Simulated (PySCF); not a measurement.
## Electronic structure of C5H11AsO in real space

Input file:

```
{"job": {"kind": "uv", "xc": "B3LYP", "basis": "def2-SVPD", "nstates": 8, "ntriplets": 3}, "charge": 0, "multiplicity": 1}
As    -2.922049    -0.082792    -0.588427
C     -1.163553    -0.861995    -0.077996
C     -0.022600    -0.263049    -0.886210
C      1.367675    -0.815162    -0.505936
C      2.136554     0.433536    -0.045682
O      1.514189     1.525173    -0.684283
C      0.136368     1.251584    -0.643687
H     -3.649780    -0.752759     0.546213
H     -2.784736     1.144638     0.264976
H     -1.212567    -1.938327    -0.274259
H     -0.983042    -0.725177     0.991069
H     -0.211086    -0.440454    -1.950448
H      1.855183    -1.265193    -1.369684
H      1.309198    -1.560363     0.285893
H      3.187873     0.433486    -0.332272
H      2.060750     0.547692     1.046822
H     -0.357105     1.864115    -1.401660
H     -0.270031     1.511366     0.349156
```

Command:

```sh
OMP_NUM_THREADS=1 python probes_run.py task.json out
```

Geometry: GFN2-xTB.

Level of theory: B3LYP/def2-SVPD, SCF density, gas phase (PySCF).

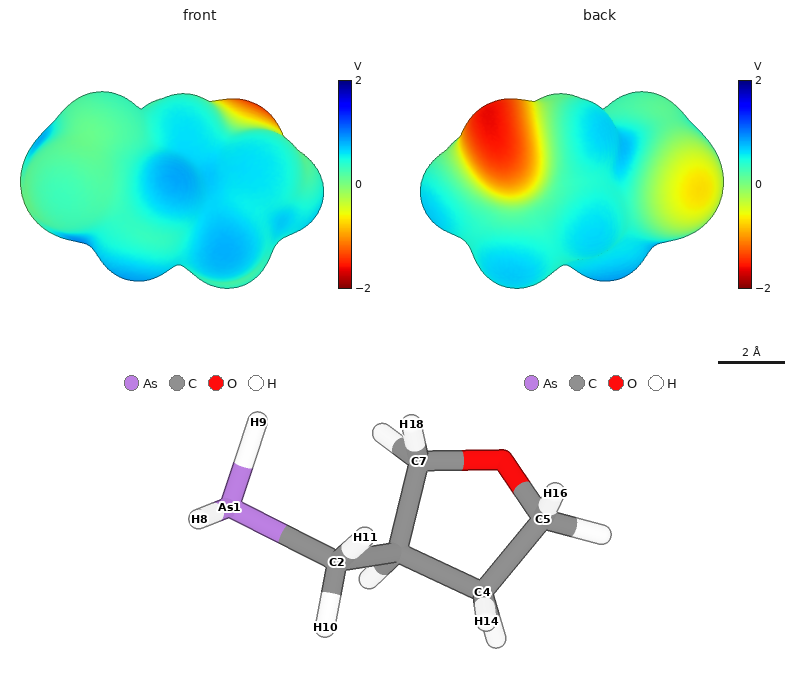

Figure 1. The molecular electrostatic potential painted on the density surface at 0.002 e/bohr³, seen from the front and from behind; the colour scale runs from red (negative) to blue (positive). The bare structure is drawn below in the same view.

> Where is the surface potential most negative and most positive?

The most negative region (about −1.6 V) lies over O6, the most positive (about +0.9 V) over As1, H10 and H11. O6 is a likely acceptor of a hydrogen bond.

> What dipole moment does the calculation give?

Its dipole moment is 1.88 D.

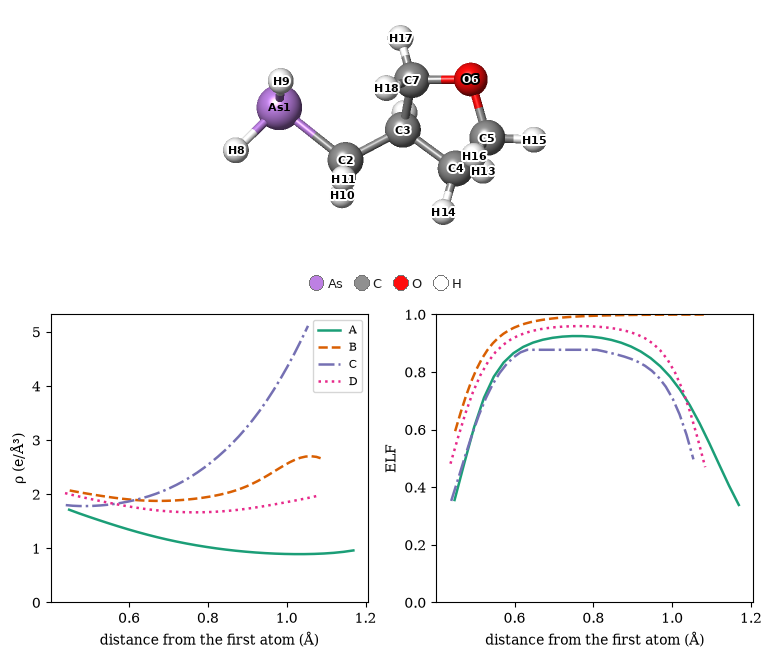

Figure 2. Total electron density and electron localisation function along straight lines between neighbouring atoms. The curves leave out the atomic cores. The structure is drawn too.

> Which curve belongs to which contact (C–As, C–C, C–H and C–O)? The first atom named is at distance zero.

Curve A: C–As (1.99 Å): the density is about 0.9 e/Å³ at the midpoint; the ELF peaks at about 0.90 between the atoms, as expected for a covalent bond. Curve B: C–H (1.09 Å): ρ at the midpoint is about 2 e/Å³; the ELF climbs to about 1 towards the hydrogen, as it does in any bond to H; an ordinary covalent bond to hydrogen. Curve C: C–O (1.41 Å): ρ at the midpoint is about 2.1 e/Å³, with its minimum of 1.8 e/Å³ about 0.5 Å from C; the ELF peaks at about 0.90 between the atoms: a shared but strongly polarised pair. Curve D: C–C (1.52 Å): the density is about 1.7 e/Å³ at the midpoint; the ELF peaks at about 0.95 between the atoms (a shared electron pair).

The TDDFT B3LYP/def2-SVPD run behind this (18 atoms in its input) took 2 min of wall time on one thread of Arm Neoverse N1, with a peak memory of 0.99 GiB. The host was shared with other jobs, which can slow a run.
